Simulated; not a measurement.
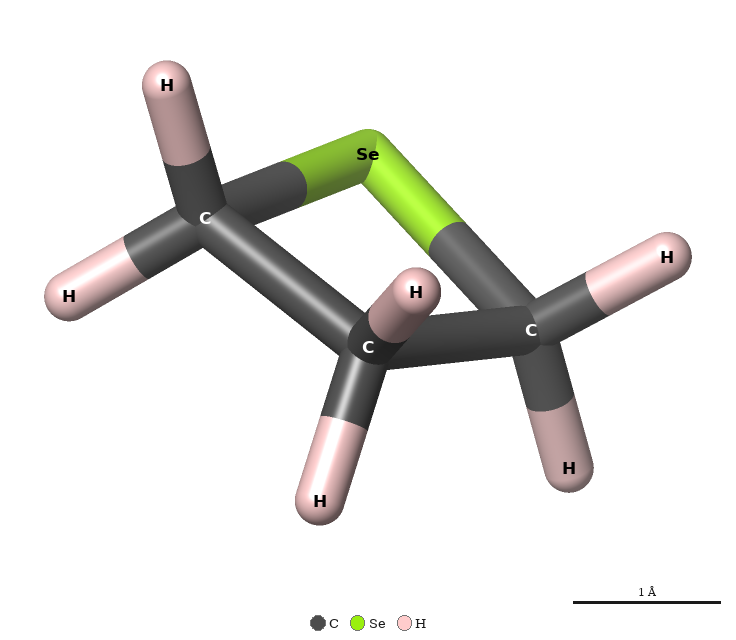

The picture shows the input geometry.

Input file:

```yaml
crystal:
  periodic: [false, false, false]
  atoms:
    - {symbol: C, position_ang: [-0.463281, 0.382481, -0.342029]}
    - {symbol: C, position_ang: [-0.308240, -1.157021, -0.290375]}
    - {symbol: Se, position_ang: [1.275606, -1.047443, 0.922232]}
    - {symbol: C, position_ang: [0.705734, 0.833854, 0.567117]}
    - {symbol: H, position_ang: [-0.370644, 0.779270, -1.373110]}
    - {symbol: H, position_ang: [-1.447291, 0.717722, 0.043297]}
    - {symbol: H, position_ang: [-0.059138, -1.637230, -1.256093]}
    - {symbol: H, position_ang: [-1.152170, -1.699388, 0.177448]}
    - {symbol: H, position_ang: [0.405241, 1.358139, 1.494473]}
    - {symbol: H, position_ang: [1.497184, 1.418415, 0.060042]}
basis:
  gaussian: {orbitals: def2-TZVP}
hamiltonian: {xc: pbe0, dispersion: d4}
relax: {f_tol: 0.005, max_steps: 150}
```

It was started with:

```sh
dft run in.yaml --threads 4 --pin off --events-out ev --progress --plain --max-ram 10444MiB
```

What the program printed (its end):

```
1216 factors; their error is unknown
mean field -68547.46804212 eV, -2519.0729874053 hartree, gradient 1.7e-5 eV, S^2 0.000000; 1 other end points of the search recorded, 0 dependent functions left out
the calculation of the forces begins
reference -68547.46806935 eV, -2519.0729884059 hartree; 29, 29 occupied and 148, 148 virtual orbitals, 1216 factors
Total energy: -68547.64421363 eV, -2519.0794615888 hartree
Atom 0 at    -0.527532     0.383184    -0.267637 Å, force    -0.001301     0.000907    -0.000511 eV/Å
Atom 1 at    -0.270375    -1.124603    -0.323426 Å, force     0.000486    -0.003324    -0.001413 eV/Å
Atom 2 at     0.939556    -1.010835     1.234143 Å, force    -0.000655     0.000129     0.000370 eV/Å
Atom 3 at     0.717179     0.814418     0.511719 Å, force     0.003113     0.001731     0.000834 eV/Å
Atom 4 at    -0.655053     0.867225    -1.240680 Å, force     0.000388    -0.000483     0.000662 eV/Å
Atom 5 at    -1.420381     0.581049     0.328751 Å, force     0.000281    -0.000162     0.000072 eV/Å
Atom 6 at     0.289683    -1.440053    -1.203576 Å, force    -0.000846     0.000698     0.000482 eV/Å
Atom 7 at    -1.132790    -1.772015    -0.178870 Å, force     0.000383     0.001176     0.000104 eV/Å
Atom 8 at     0.576928     1.584934     1.266990 Å, force    -0.000623    -0.000760    -0.000765 eV/Å
Atom 9 at     1.565787     1.065494    -0.124412 Å, force    -0.001226     0.000088     0.000165 eV/Å
Dipole moment:    -0.184353     0.211410    -0.272847 e Å
```

The PBE0-D4/def2-TZVP relaxation behind this (10 atoms in its input) took 51 s of wall time on 4 threads of Arm Neoverse V1. The host was shared with other jobs. The program was a development build.
